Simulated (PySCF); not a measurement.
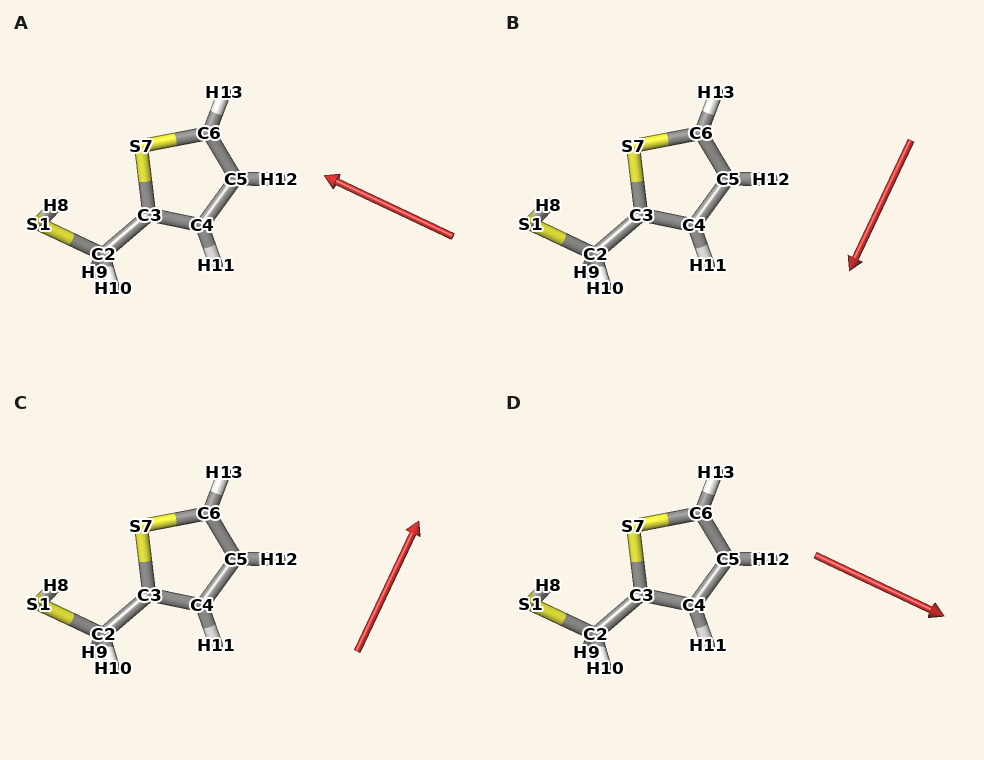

The same molecule four times, each with an arrow. Geometry: an image of a reaction path computed with GFN2-xTB, not a minimum. Level of theory: PBE0/pcSseg-1, gas phase (PySCF 2.14.0).

### Which arrow points along the dipole moment, from the negative to the positive end?

D. The dipole moment is 1.71 D; it points from the side of S1 to the side of H12 (the outermost atoms at the two ends).

Cost: the PBE0/pcSseg-1 NMR shielding run behind this (13 atoms in its input) took 20 s of wall time on one thread of Intel Xeon Platinum 8488C, with a peak memory of 0.77 GiB. The host was shared, so the time is rough.
